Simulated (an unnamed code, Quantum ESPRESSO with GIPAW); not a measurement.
# Melt-quench, DFT and GIPAW on a model thiosilicate glass

Wanted: shifts and quadrupolar couplings for each kind of site, and the spectra that follow. The system is a thiosilicate glass of 27 atoms, Si8Li2S17.

## (1) Electric field gradients

Nuclei with spin above ½ feel the field gradient, which sets the width and offset of their lines. It is a ground-state property, so one SCF run gives it.

This step: DFT, PBE, plane waves, PAW, scalar-relativistic, field gradients; PAW set soft_1, on the relaxed atoms.

input.yaml reads:

```yaml
crystal:
  lattice:
    - [8.54582075, -0.33292636, 0.36678189]
    - [-0.33292636, 8.501792, 0.20509437]
    - [0.36678189, 0.20509437, 8.09259499]
  atoms:
    - { symbol: Si, position: [0.42915577, 0.49719506, 0.10080451] }
    - { symbol: Si, position: [0.14840901, 0.71078123, 0.37495587] }
    - { symbol: Si, position: [0.96155947, 0.35041278, 0.59238988] }
    - { symbol: Si, position: [0.42373311, 0.93746174, 0.57341231] }
    - { symbol: Si, position: [0.24046999, 0.19923683, 0.87235921] }
    - { symbol: Si, position: [0.96421763, 0.91136795, 0.0818542] }
    - { symbol: Si, position: [0.71215398, 0.20617843, 0.2345737] }
    - { symbol: Si, position: [0.83745127, 0.54922291, 0.94693694] }
    - { symbol: Li, position: [0.7486909, 0.86929107, 0.5308454] }
    - { symbol: Li, position: [0.52141539, 0.89685442, 0.93401656] }
    - { symbol: S, position: [0.1720602, 0.48192523, 0.49040094] }
    - { symbol: S, position: [0.17641723, 0.0608028, 0.10489143] }
    - { symbol: S, position: [-0.08506042, 0.75867015, 0.30842031] }
    - { symbol: S, position: [0.03969696, 0.16228011, 0.73939407] }
    - { symbol: S, position: [0.76859173, 0.04258558, 0.02793623] }
    - { symbol: S, position: [0.32115478, 0.71293673, 0.1701502] }
    - { symbol: S, position: [0.511644, 0.74797862, 0.68886674] }
    - { symbol: S, position: [0.83118601, 0.17441986, 0.46126895] }
    - { symbol: S, position: [0.56827135, -0.02771965, 0.34196704] }
    - { symbol: S, position: [0.4715764, 0.28973329, 0.24213176] }
    - { symbol: S, position: [0.28340249, 0.44536318, 0.90443628] }
    - { symbol: S, position: [0.18170529, 0.91433168, 0.51354814] }
    - { symbol: S, position: [0.63676889, 0.65408336, 1.05142191] }
    - { symbol: S, position: [0.77595263, 0.47121611, 0.70961208] }
    - { symbol: S, position: [0.90528963, 0.3897899, 0.12949528] }
    - { symbol: S, position: [0.45210666, 0.13851182, 0.73504973] }
    - { symbol: S, position: [1.00313765, 0.75310879, 0.88533933] }
  symmetry: { detect: false }
kpoints:
  mp_grid: { grid: [2, 2, 2] }
scf:
  occupations: { method: fixed }
hamiltonian:
  xc: pbe
  pseudopotentials: { kind: paw, frozen_core: stored, paw: { folder: soft_1 } }
output:
  forces: true
  stress: true
  efg: { quadrupole_moments_barn: { Li: -0.0401, S: -0.0694 } }
  write_density: true
  write_potential: true
  elf: true
  volumetric_format: npy
```

Started as:

```console
dft run input.yaml --threads 4 --pin off --max-ram 14336MiB --backend cpu --events-out ev --progress --plain --runs-dir out
```

The program printed:

```text
[... set-up, SCF cycles and energies left out ...]
--- PAW observables at the nuclei: V_zz in 10²¹ V/m², potentials from the cell's mean, atoms counted from 1 ---
  atom   1  Si V_zz =    +2.572872   η = 0.4794   by run symmetry: not_imposed
            electrostatic potential = -1354.251512 V   contact ρ = none
  atom   2  Si V_zz =    -1.323473   η = 0.2654   by run symmetry: not_imposed
            electrostatic potential = -1354.171533 V   contact ρ = none
  atom   3  Si V_zz =    +1.360262   η = 0.3816   by run symmetry: not_imposed
            electrostatic potential = -1354.191792 V   contact ρ = none
  atom   4  Si V_zz =    -3.023492   η = 0.7002   by run symmetry: not_imposed
            electrostatic potential = -1355.004112 V   contact ρ = none
  atom   5  Si V_zz =    +0.738668   η = 0.6797   by run symmetry: not_imposed
            electrostatic potential = -1354.197719 V   contact ρ = none
  atom   6  Si V_zz =    +1.005437   η = 0.1951   by run symmetry: not_imposed
            electrostatic potential = -1353.958490 V   contact ρ = none
  atom   7  Si V_zz =    +0.786259   η = 0.9410   by run symmetry: not_imposed
            electrostatic potential = -1353.649755 V   contact ρ = none
  atom   8  Si V_zz =    -1.643752   η = 0.4225   by run symmetry: not_imposed
            electrostatic potential = -1354.395043 V   contact ρ = none
  atom   9  Li V_zz =    -0.157031   η = 0.5493   by run symmetry: not_imposed   C_q = +0.1523 MHz
            electrostatic potential = -166.649247 V   contact ρ = none
  atom  10  Li V_zz =    +0.122472   η = 0.9768   by run symmetry: not_imposed   C_q = -0.1188 MHz
            electrostatic potential = -166.505023 V   contact ρ = none
  atom  11  S  V_zz =   -14.173452   η = 0.8126   by run symmetry: not_imposed   C_q = +23.7843 MHz
            electrostatic potential = -1630.183925 V   contact ρ = none
  atom  12  S  V_zz =   -14.693920   η = 0.8604   by run symmetry: not_imposed   C_q = +24.6576 MHz
            electrostatic potential = -1630.272189 V   contact ρ = none
  atom  13  S  V_zz =   -15.405338   η = 0.6563   by run symmetry: not_imposed   C_q = +25.8515 MHz
            electrostatic potential = -1630.106721 V   contact ρ = none
  atom  14  S  V_zz =   -13.879589   η = 0.9587   by run symmetry: not_imposed   C_q = +23.2911 MHz
            electrostatic potential = -1630.528384 V   contact ρ = none
  atom  15  S  V_zz =   -16.264310   η = 0.6364   by run symmetry: not_imposed   C_q = +27.2929 MHz
            electrostatic potential = -1630.441198 V   contact ρ = none
  atom  16  S  V_zz =   -14.228016   η = 0.8917   by run symmetry: not_imposed   C_q = +23.8758 MHz
            electrostatic potential = -1630.431510 V   contact ρ = none
  atom  17  S  V_zz =   +10.232487   η = 0.1926   by run symmetry: not_imposed   C_q = -17.1710 MHz
            electrostatic potential = -1631.856756 V   contact ρ = none
  atom  18  S  V_zz =   -14.132390   η = 0.9466   by run symmetry: not_imposed   C_q = +23.7153 MHz
            electrostatic potential = -1630.417655 V   contact ρ = none
  atom  19  S  V_zz =   +11.454106   η = 0.9125   by run symmetry: not_imposed   C_q = -19.2210 MHz
            electrostatic potential = -1631.133603 V   contact ρ = none
  atom  20  S  V_zz =   +14.106050   η = 0.9109   by run symmetry: not_imposed   C_q = -23.6711 MHz
            electrostatic potential = -1630.272813 V   contact ρ = none
  atom  21  S  V_zz =   -14.158999   η = 0.8280   by run symmetry: not_imposed   C_q = +23.7600 MHz
            electrostatic potential = -1630.434352 V   contact ρ = none
  atom  22  S  V_zz =   -13.105327   η = 0.8692   by run symmetry: not_imposed   C_q = +21.9918 MHz
            electrostatic potential = -1630.644809 V   contact ρ = none
  atom  23  S  V_zz =   -13.671930   η = 0.6754   by run symmetry: not_imposed   C_q = +22.9427 MHz
            electrostatic potential = -1630.486472 V   contact ρ = none
  atom  24  S  V_zz =   -14.038795   η = 0.7296   by run symmetry: not_imposed   C_q = +23.5583 MHz
            electrostatic potential = -1630.296845 V   contact ρ = none
  atom  25  S  V_zz =   -15.201122   η = 0.7517   by run symmetry: not_imposed   C_q = +25.5088 MHz
            electrostatic potential = -1630.754437 V   contact ρ = none
  atom  26  S  V_zz =   +12.319669   η = 0.9958   by run symmetry: not_imposed   C_q = -20.6734 MHz
            electrostatic potential = -1630.463646 V   contact ρ = none
  atom  27  S  V_zz =   -14.287062   η = 0.8217   by run symmetry: not_imposed   C_q = +23.9749 MHz
            electrostatic potential = -1630.351357 V   contact ρ = none
--- Band table (eV; the first three rows and the last of 8) ---
  k-point 0: bands = ["-41.0596", "-40.9609", "-10.7414", "-9.8944", "-9.7902", "-9.7240", "-9.6434", "-9.5096", "-9.1159", "-8.6539", "-8.6205", "-8.5064", "-8.4459", "-8.3935", "-8.3718", "-8.2901", "-8.0420", "-7.7426", "-7.2039", "-4.8289", "-3.8234", "-3.4570", "-3.3671", "-3.1776", "-3.1026", "-2.4342", "-1.4823", "-1.3500", "-1.1121", "-1.0945", "-1.0119", "-0.6794", "-0.5109", "-0.2244", "-0.1143", "-0.0696", [...]
  k-point 1: bands = ["-41.0596", "-40.9609", "-10.5702", "-10.3046", "-9.7487", "-9.7339", "-9.6480", "-9.3556", "-8.8294", "-8.7355", "-8.6956", "-8.5666", "-8.4775", "-8.4186", "-8.3072", "-8.2428", "-8.1368", "-7.7555", "-7.1756", "-4.4485", "-4.3631", "-3.5050", "-3.3396", "-3.1322", "-2.8229", "-2.2426", "-1.8133", "-1.3707", "-1.1596", "-1.0858", "-0.9763", "-0.7025", "-0.5432", "-0.3190", "-0.1513", "-0.0289" [...]
  k-point 2: bands = ["-41.0596", "-40.9609", "-10.5150", "-10.4029", "-9.7718", "-9.7236", "-9.5429", "-9.3083", "-9.0064", "-8.7684", "-8.6797", "-8.5770", "-8.5121", "-8.3790", "-8.2819", "-8.2208", "-8.0576", "-7.7124", "-7.1937", "-4.6223", "-4.3555", "-3.4825", "-3.2728", "-3.1840", "-2.7812", "-2.3375", "-1.7889", "-1.3622", "-1.1796", "-1.0324", "-0.8482", "-0.6148", "-0.4556", "-0.3746", "-0.1422", "-0.0105" [...]
  k-point 7: bands = ["-41.0596", "-40.9609", "-10.3000", "-10.2848", "-10.1181", "-9.9567", "-9.4137", "-9.3306", "-9.1477", "-8.9045", "-8.5961", "-8.4184", "-8.3944", "-8.2946", "-8.2412", "-8.1465", "-8.0631", "-7.7659", "-7.1505", "-4.6578", "-4.4235", "-4.1172", "-3.4516", "-2.5760", "-2.1683", "-2.0478", "-1.9572", "-1.4739", "-1.2918", "-1.0563", "-0.9878", "-0.7353", "-0.6708", "-0.4264", "-0.2309", "0.0732" [...]
```

It took 14 s on 4 threads of Arm Neoverse V1, shared host; peak memory 1.5 GiB; 53 s of CPU time.

The largest coupling is 27.3 MHz, on S15 (bridging Si-S-Si).

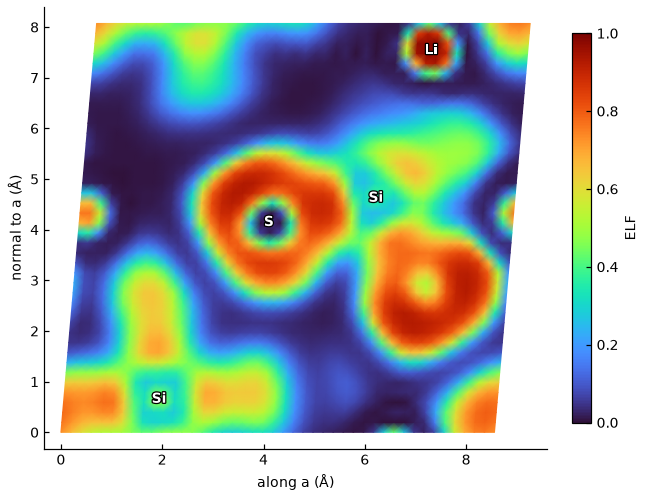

ELF in the ac plane at fractional y = 0.914, with atoms of Si and Li and S within 0.2 Å of it. It is the smooth field of the valence electrons, not physical close to the nuclei. The map starts off the cell's origin, so that atoms lie inside it.

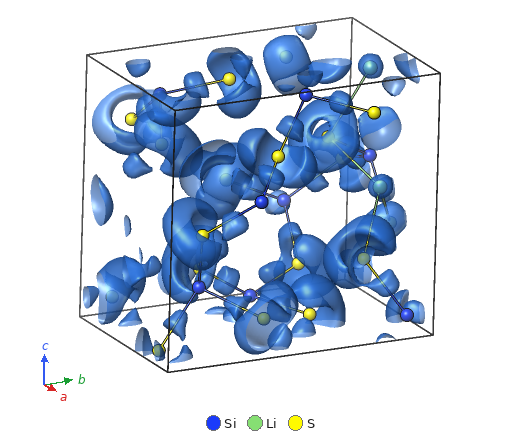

Surface of ELF = 0.85. Bonds to atoms that aren't drawn are left out.

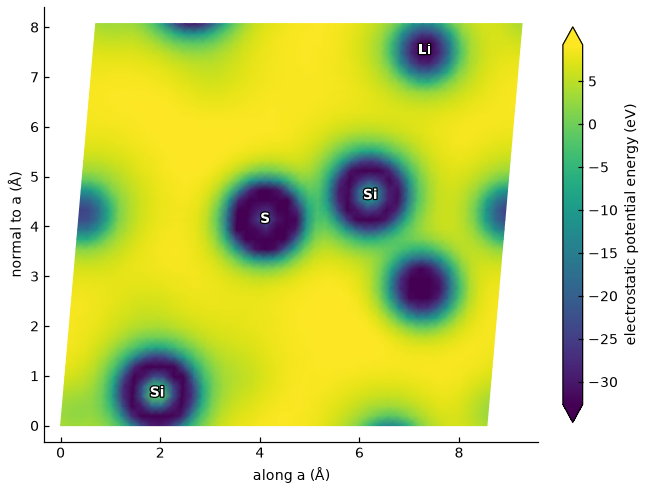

Electrostatic potential energy in the ac plane at fractional y = 0.914, with atoms of Si and Li and S within 0.2 Å of it. With pseudopotentials it is smooth inside the atoms' cores, unlike the true potential. The map starts off the cell's origin, so that atoms lie inside it.

## (2) The SCF step for GIPAW

gipaw.x reads the ground state of pw.x, so the SCF is repeated there with files that carry the core reconstruction and a tight threshold.

A patched development version of Quantum ESPRESSO. The PAW files were made with ld1.x from the pslibrary 1.0.0 recipes, with GIPAW reconstruction switched on.

run_scf.py reads:

```
from ase import Atoms
from ase.calculators.espresso import Espresso, EspressoProfile

atoms = Atoms(
    ['Si', 'Si', 'Si', 'Si', 'Si', 'Si', 'Si', 'Si', 'Li', 'Li', 'S', 'S', 'S', 'S', 'S', 'S', 'S', 'S', 'S', 'S', 'S', 'S', 'S', 'S', 'S', 'S', 'S'],
    cell=[
        [8.54582075, -0.33292636, 0.36678189],
        [-0.33292636, 8.50179200, 0.20509437],
        [0.36678189, 0.20509437, 8.09259499],
    ],
    scaled_positions=[
        [0.42915577, 0.49719506, 0.10080451],
        [0.14840901, 0.71078123, 0.37495587],
        [0.96155947, 0.35041278, 0.59238988],
        [0.42373311, 0.93746174, 0.57341231],
        [0.24046999, 0.19923683, 0.87235921],
        [0.96421763, 0.91136795, 0.08185420],
        [0.71215398, 0.20617843, 0.23457370],
        [0.83745127, 0.54922291, 0.94693694],
        [0.74869090, 0.86929107, 0.53084540],
        [0.52141539, 0.89685442, 0.93401656],
        [0.17206020, 0.48192523, 0.49040094],
        [0.17641723, 0.06080280, 0.10489143],
        [-0.08506042, 0.75867015, 0.30842031],
        [0.03969696, 0.16228011, 0.73939407],
        [0.76859173, 0.04258558, 0.02793623],
        [0.32115478, 0.71293673, 0.17015020],
        [0.51164400, 0.74797862, 0.68886674],
        [0.83118601, 0.17441986, 0.46126895],
        [0.56827135, -0.02771965, 0.34196704],
        [0.47157640, 0.28973329, 0.24213176],
        [0.28340249, 0.44536318, 0.90443628],
        [0.18170529, 0.91433168, 0.51354814],
        [0.63676889, 0.65408336, 1.05142191],
        [0.77595263, 0.47121611, 0.70961208],
        [0.90528963, 0.38978990, 0.12949528],
        [0.45210666, 0.13851182, 0.73504973],
        [1.00313765, 0.75310879, 0.88533933],
    ],
    pbc=True,
)
atoms.calc = Espresso(
    profile=EspressoProfile(command='mpirun -np 4 pw.x -nk 2', pseudo_dir='./'),
    pseudopotentials={
        'Si': 'Si.pbe-n-kjpaw_psl.1.0.0-gipaw.UPF',
        'Li': 'Li.pbe-sl-kjpaw_psl.1.0.0-gipaw.UPF',
        'S': 'S.pbe-n-kjpaw_psl.1.0.0-gipaw.UPF',
    },
    input_data={
        'control': {'calculation': 'scf', 'prefix': 'x', 'outdir': './tmp/'},
        'system': {'ecutwfc': 50, 'ecutrho': 330, 'nbnd': 70, 'nosym': True},
        'electrons': {'conv_thr': 1.0e-09, 'mixing_beta': 0.7, 'electron_maxstep': 100},
    },
    kpts=(2, 2, 2),
    koffset=(1, 1, 1),
)
print('energy', atoms.get_potential_energy(), 'eV')
```

Started as:

```console
python run_scf.py
```

The program printed:

```text
Warning: card &CELL ignored
Warning: card &FCP ignored
Warning: card &RISM ignored

     bravais-lattice index     =            0
     lattice parameter (alat)  =      16.1764  a.u.
     unit-cell volume          =    3951.2546 (a.u.)^3
     number of atoms/cell      =           27
     number of atomic types    =            3
     number of electrons       =       140.00
     number of Kohn-Sham states=           70
     kinetic-energy cutoff     =      50.0000  Ry
     charge density cutoff     =     330.0000  Ry
     scf convergence threshold =      1.0E-09
     mixing beta               =       0.7000
     number of iterations used =            8  plain     mixing
     Exchange-correlation= SLA-PW-PBX-PBC
                           (   1   4   3   4   0   0   0)
[...]
Si                4.00    28.08500     Si( 1.00)
     Li                3.00     6.94000     Li( 1.00)
     S                 6.00    32.06000     S ( 1.00)

     No symmetry found
[...]
number of k points=     4
[...]
Dense  grid:   400125 G-vectors     FFT dimensions: (  96,  96,  90)

     Smooth grid:   188761 G-vectors     FFT dimensions: (  75,  75,  72)

     Initial potential from superposition of free atoms

     starting charge     139.9858, renormalised to     140.0000
     Starting wfcs are  110 randomized atomic wfcs

     Self-consistent Calculation

     iteration #  1     ecut=    50.00 Ry     beta= 0.70
     Davidson diagonalization with overlap
     ethr =  1.00E-02,  avg # of iterations =  2.0

     Threshold (ethr) on eigenvalues was too large:
     Diagonalizing with lowered threshold

     Davidson diagonalization with overlap
     ethr =  9.03E-04,  avg # of iterations =  2.0

     total energy              =   -1531.55057492 Ry
     estimated scf accuracy    <       1.19276952 Ry

     iteration #  2     ecut=    50.00 Ry     beta= 0.70
     Davidson diagonalization with overlap
     ethr =  8.52E-04,  avg # of iterations =  6.0

     total energy              =   -1531.79119531 Ry
     estimated scf accuracy    <       0.83187589 Ry

     iteration #  3     ecut=    50.00 Ry     beta= 0.70
     Davidson diagonalization with overlap
     ethr =  5.94E-04,  avg # of iterations =  3.8

     total energy              =   -1531.96971867 Ry
     estimated scf accuracy    <       0.06117019 Ry

     iteration #  4     ecut=    50.00 Ry     beta= 0.70
     Davidson diagonalization with overlap
     ethr =  4.37E-05,  avg # of iterations =  3.0

     total energy              =   -1531.99305855 Ry
     estimated scf accuracy    <       0.01080965 Ry

     iteration #  5     ecut=    50.00 Ry     beta= 0.70
     Davidson diagonalization with overlap
     ethr =  7.72E-06,  avg # of iterations =  3.8

     total energy              =   -1531.99539980 Ry
     estimated scf accuracy    <       0.00269450 Ry

     iteration #  6     ecut=    50.00 Ry     beta= 0.70
[...]
total energy              =   -1531.99600602 Ry
     estimated scf accuracy    <       0.00030827 Ry

[...]
total energy              =   -1531.99622556 Ry
[...]
iteration # 12     ecut=    50.00 Ry     beta= 0.70
     Davidson diagonalization with overlap
     ethr =  4.37E-11,  avg # of iterations =  5.2

     total energy              =   -1531.99622558 Ry
     estimated scf accuracy    <          5.9E-09 Ry

     iteration # 13     ecut=    50.00 Ry     beta= 0.70
     Davidson diagonalization with overlap
     ethr =  4.20E-12,  avg # of iterations =  5.0

     total energy              =   -1531.99622559 Ry
     estimated scf accuracy    <          2.6E-09 Ry

     iteration # 14     ecut=    50.00 Ry     beta= 0.70
     Davidson diagonalization with overlap
     ethr =  1.83E-12,  avg # of iterations =  2.0

     End of self-consistent calculation
     [one-electron energies left out]

!    total energy              =   -1531.99622559 Ry
     total all-electron energy =    -18244.482123 Ry
     estimated scf accuracy    <          4.5E-10 Ry

     The total energy is the sum of the following terms:
     one-electron contribution =     -44.02605032 Ry
     hartree contribution      =      84.37830524 Ry
     xc contribution           =    -143.77547720 Ry
     ewald contribution        =    -359.87986119 Ry
     one-center paw contrib.   =   -1068.69314211 Ry

     convergence has been achieved in  14 iterations
[...]
JOB DONE.
```

(Part 1 of 2 ends here.)

[Banner, clock, file and message-heading lines were taken out of the pw.x and gipaw.x logs.]

[Logs are printed without paths, hosts, clocks, repeated set-up lines and the standing remarks that a program may print on its own settings, such as how far it seeks lower states.]

[Hosts, paths, dates, database ids (printed as entryN), source tags and the programs' standing remarks are cut or masked in the printed files.]

[Where a shifted k mesh is named, it is that of the shielding runs; field gradients and relaxations by the unnamed code can have run on the unshifted mesh.]

[This study's Quantum ESPRESSO runs used a patched development version (8.0dev).]
